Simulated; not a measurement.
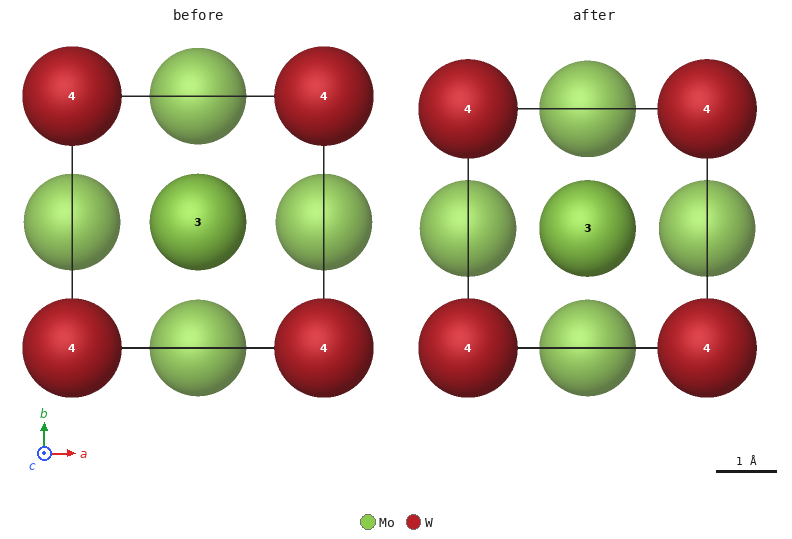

The structure of solid Mo3W (a generated structure, set up in Pm-3m) (coarse preliminary run) before (left) and after (right) a relaxation, at one scale.

Style: spheres-only. Shown: the cell of the calculation, along the c axis.

All numbers below come from DFT PBE, scalar-relativistic, plane waves, PAW.

Input
```yaml
crystal:
  lattice:
    - [4.23418787, 0.0, 0.0]
    - [0.0, 4.23418787, 0.0]
    - [0.0, 0.0, 4.23418787]
  atoms:
    - { symbol: Mo, position: [0.0, 0.5, 0.5] }
    - { symbol: Mo, position: [0.5, 0.0, 0.5] }
    - { symbol: Mo, position: [0.5, 0.5, 0.0] }
    - { symbol: W, position: [0.0, 0.0, 0.0] }
basis:
  ecutwfc: 420
kpoints:
  mp_grid: { grid: [4, 4, 4] }
hamiltonian:
  xc: pbe
scf:
  occupations: { method: gaussian, width: 0.1 }
  lower_state_search: "off"
output:
  forces: true
  stress: true
  eigenvalues: true
relax:
  adjacent_minimum: "off"
  f_tol: 0.04
  max_steps: 70
  cell: { stress_tol: 0.4 }
```

Launched with:
```bash
dft run input.yaml --threads 1 --pin off --max-ram 2560MiB --backend cpu --events-out ev --progress --plain --runs-dir out
```

### Summarise the run.

No atom moves by more than 0.005 Å relative to the cell. The volume changes by −14.5 %, with a = b = c 4.234 → 4.018 Å (−5.1 %). Some distances before and after: Mo1–W4 2.994 → 2.841 Å, Mo1–Mo2 2.994 → 2.841 Å. The space group stays Pm-3m (No. 221). After 3 accepted moves (4 points after the start) the energy has fallen by 1.113 eV per cell of the calculation. All forces vanish by symmetry, so only the cell relaxes. Pressure: −28.24 GPa at the start and −0.01 GPa at the end. The SCF was repeated once at an unchanged geometry on a basis and grid sized afresh for the cell, which shifted the energy by 2.7 meV per cell of the calculation at most.

Limits of the set-up: the k-point mesh may be coarse for a cell with partly filled bands.

Timing: the PBE cell relaxation behind this (4 atoms in its input) took 15 s on one thread of Arm Neoverse N1, with a peak memory of 0.33 GiB. The host was shared, and the program was a development build.
